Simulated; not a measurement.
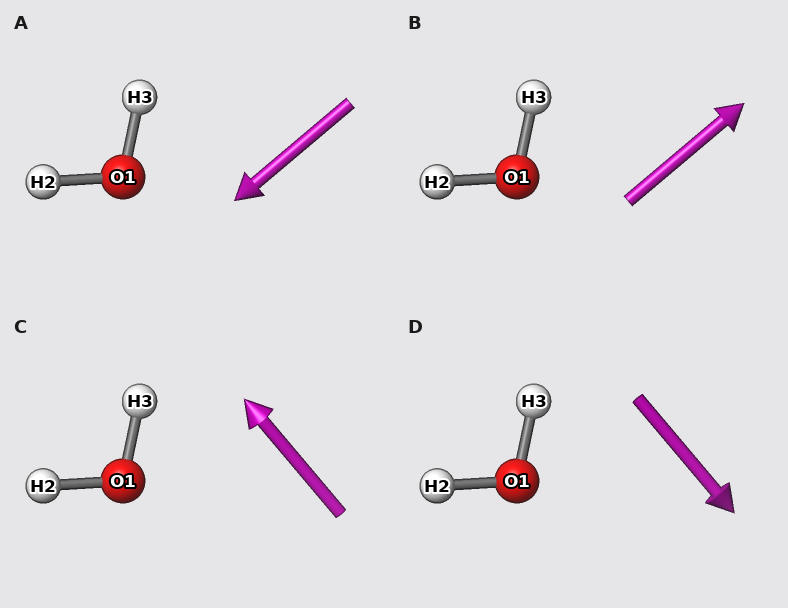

The same molecule four times, each with an arrow. The computed structure is the end point of a PBE0-D4/def2-TZVP optimisation. Method: RKS PBE0-D4/def2-TZVP.

Question: Which arrow points along the dipole moment, from the negative to the positive end?

Answer: C. The dipole moment is 2.07 D; it points from the side of O1 to the side of H2, H3 (the outermost atoms at the two ends).

Timing: the PBE0-D4/def2-TZVP relaxation behind this (3 atoms in its input) needed 0.96 s (wall time) on 8 threads of Intel Xeon at 2.5 GHz. The host was shared, and the program was a development build.
